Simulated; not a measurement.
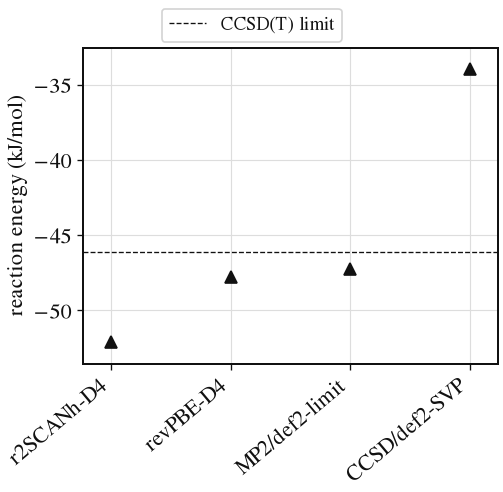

Electronic reaction energy of GaSiH₄SOCl (S[SiH](Cl)[O][GaH2]) + HBr (Br) → GaH₂Br ([GaH2][Br]) + SiH₃SOCl (O[SiH](S)Cl) (SMILES in brackets) at several levels (functionals in def2-TZVPP unless a basis is named), isolated molecules at PBE0-D4 triple-zeta geometries, minima by their frequencies, no zero-point or thermal terms. The line is frozen-core CCSD(T) at the basis limit (MP2 extrapolated from triple and quadruple zeta, plus CCSD(T) less MP2 in a smaller set). The distance of CCSD/def2-SVP to the limit includes basis error. The limit lies 4.3 kJ/mol from CCSD(T)/def2-TZVPP, so the line itself is uncertain by a part of that.

What do zero-point energy and temperature add?

Answer. Zero-point change 10.6 kJ/mol; at 298.15 K and 1 bar the CCSD(T) limit plus thermal terms gives an enthalpy of reaction of −38.4 and a free energy of −39.5 kJ/mol (harmonic PBE0-D4 modes, ideal gas).

Give the values.

Answer.
```tsv
level	kJ/mol	less CCSD(T) limit
r2SCANh-D4	−52.1	−6.0
revPBE-D4	−47.8	−1.6
MP2/def2-limit	−47.2	−1.1
CCSD/def2-SVP	−34.0	12.1
CCSD(T) limit	−46.1	0.0
```

Note: no scalar relativity up to krypton; outer-core shells are correlated without core-valence functions, which makes the correlated values less sure; one conformer of each flexible molecule.
